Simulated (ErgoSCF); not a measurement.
**One shape, several levels: N2 (SMILES N#N)**

We compute a comparison of 6 runs (HF/STO-3G, HF/3-21G, HF/def2-SVP, B3LYP/6-31G, PBE0/def2-SVP, USPZ81/Huz-II) of N2. 

The results are computed with ErgoSCF 3.8.

6 further runs of the same task are left out: 1 that didn't finish, 5 set aside as unsound or not needed.

## Step 1: Starting point

N2: 2 atoms, total charge 0, spin state singlet. As SMILES, `N#N`. The coordinates come from a PBE0-D4/def2-TZVP relaxation.

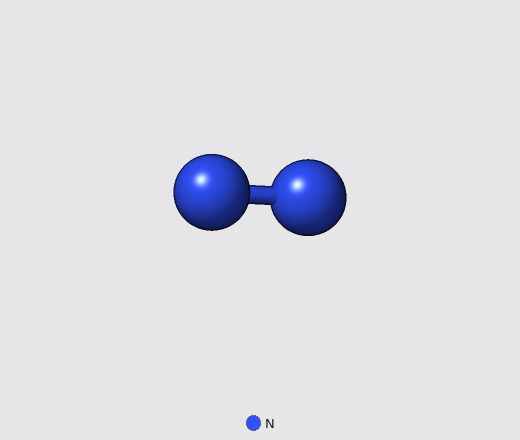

Viewed from a chosen angle; nitrogen blue.

## Step 2: A single-point energy at HF/STO-3G (run 1)

File input.ego:

```
set_nthreads(1)
molecule_inline
N  0.87966751 -0.28402584 0.45315632
N  -0.87966751 0.28402584 -0.45315632
EOF
scf.use_diagonalization = 1
tmpdir = "."
scf.output_mulliken_pop = 1
scf.max_number_of_iterations = 120
basis = "STO-3G"
run "HF"
```

The basis set STO-3G is read from a file made from the Basis Set Exchange's data (not shown).

Command:

```console
$ ergo input.ego
```

Output:

```text
[...]
INSC SCF_general constructor, number of basis functions: 10
[...]
INSC Energy   1 =        -91.11307933100
[...]
INDE E_LUMO =          0.28494765679
[...]
INSC Energy   6 =       -107.49338032568  ( diff     -0.000000000000171 )
[...]
RESC CONVERGED after   6 iterations.
RESC FINAL ENERGY:       -107.49338032568
[...]
INSC SCF: dipole_moment_x [atomic units] =       0.00000000
INSC SCF: dipole_moment_y [atomic units] =      -0.00000000
INSC SCF: dipole_moment_z [atomic units] =       0.00000000
[...]
```

Wall time 0.6 s (1 thread of Arm Neoverse N1, shared host); peak memory 0.26 GiB.

## Step 3: A single-point energy at HF/3-21G (run 2)

File input.ego:

```
set_nthreads(1)
molecule_inline
N  0.87966751 -0.28402584 0.45315632
N  -0.87966751 0.28402584 -0.45315632
EOF
tmpdir = "."
scf.max_number_of_iterations = 120
charge = 0
basis = "3-21G"
scf.output_mulliken_pop = 1
scf.use_diagonalization = 1
run "HF"
```

The basis set 3-21G is read from a file made from the Basis Set Exchange's data (not shown).

Command:

```console
$ ergo < input.ego
```

Output:

```text
[...]
INSC SCF_general constructor, number of basis functions: 18
[...]
INSC Energy   1 =        -67.78513559938
[...]
INDE E_LUMO =          0.18219169247
[...]
INSC Energy   9 =       -108.30080998643  ( diff     -0.000000000000256 )
[...]
RESC CONVERGED after   9 iterations.
RESC FINAL ENERGY:       -108.30080998643
[...]
INSC SCF: dipole_moment_x [atomic units] =       0.00000000
INSC SCF: dipole_moment_y [atomic units] =      -0.00000000
INSC SCF: dipole_moment_z [atomic units] =       0.00000000
[...]
```

Wall time 0.68 s (1 thread of Arm Neoverse N1, shared host); peak memory 0.26 GiB.

Runs 3 to 4 aren't shown in full; the table further down has their settings and results.

## Step 4: A single-point energy at PBE0/def2-SVP (run 5)

File job.ego:

```
# single point, N2
set_nthreads(1)
scf.output_mulliken_pop = 1
XC.sparse_mode = 0
XC.radint = 1e-11
tmpdir = "."
scf.use_diagonalization = 1
XC.angint = 41
scf.max_number_of_iterations = 120
basis = "def2-SVP"
molecule_inline Angstrom
N      0.465500    -0.150300     0.239800
N     -0.465500     0.150300    -0.239800
EOF
run "PBE0"
```

The basis set def2-SVP is read from a file made from the Basis Set Exchange's data (not shown).

Command:

```console
$ ergo < job.ego
```

Output:

```text
[...]
INDF Weighted mixed functional:
[...]
INSC Energy   1 =        -49.48147255352
[...]
INDE E_LUMO =         -0.00857026599
[...]
INSC Energy   8 =       -109.31492656700  ( diff     -0.000000000058606 )
[...]
RESC CONVERGED after   8 iterations.
RESC FINAL ENERGY:       -109.31492656700
[...]
INSC SCF: dipole_moment_x [atomic units] =      -0.00000000
INSC SCF: dipole_moment_y [atomic units] =       0.00000000
INSC SCF: dipole_moment_z [atomic units] =      -0.00000000
[...]
```

Run time: 1.9 s. Hardware: 1 thread of Arm Neoverse N1, shared host; peak memory 0.26 GiB.

## Step 5: A single-point energy at USPZ81/Huz-II (run 6)

File job.ego:

```
set_nthreads("env")
molecule_inline Angstrom
N        0.465500      -0.150300       0.239800
N       -0.465500       0.150300      -0.239800
EOF
basis = "Huz-II"
scf.use_diagonalization = 1
scf.starting_guess_disturbance = 0.1
scf.max_number_of_iterations = 100
XC.type = "Turbo"
scf.force_unrestricted = 1
scf.output_mulliken_pop = 1
tmpdir = "."
run "Combine slater=1 pz81=1"
```

Command:

```console
$ ergo job.ego
```

Output:

```text
[...]
INDF Weighted mixed functional:
[...]
INSC Energy   1 =        -44.64766669925
[...]
INDE E_LUMO =         -0.06865151665
[...]
INSC Energy  40 =       -108.66777115019  ( diff     -0.000000000000909 )
[...]
RESC CONVERGED after  40 iterations.
RESC FINAL ENERGY:       -108.66777115019
RESC FINAL <S2> =          0.00000000000
[...]
INSC SCF: dipole_moment_x [atomic units] =       0.00000000
INSC SCF: dipole_moment_y [atomic units] =      -0.00000000
INSC SCF: dipole_moment_z [atomic units] =       0.00000000
[...]
```

It took 6 s on 1 thread of Arm Neoverse N1, shared host; peak memory 0.26 GiB.

## Step 6: All runs side by side

| run | level | integration grid | radint | energy (Eh) | dipole moment (D) | wall time |
| --- | --- | --- | --- | --- | --- | --- |
| 1 | HF/STO-3G | – | – | -107.493380 | 0.00 | 0.6 s |
| 2 | HF/3-21G | – | – | -108.300810 | 0.00 | 0.68 s |
| 3 | HF/def2-SVP | – | – | -108.853305 | 0.00 | 1.5 s |
| 4 | B3LYP/6-31G | Turbo | 1e-11 | -109.468711 | 0.00 | 1.3 s |
| 5 | PBE0/def2-SVP | Turbo | 1e-11 | -109.314927 | 0.00 | 1.9 s |
| 6 | USPZ81/Huz-II | Turbo | – | -108.667771 | 0.00 | 6 s |

## Step 7: What came out

| quantity | value |
| --- | --- |
| run 6: total energy | -108.66777 Eh |
| run 6: dipole moment | 0.00 D |

**Reading.** Totals of different functionals can't be ranked against each other. In run 1 the basis is minimal, so the values are rough. All runs together took 12 s, the longest 6 s.
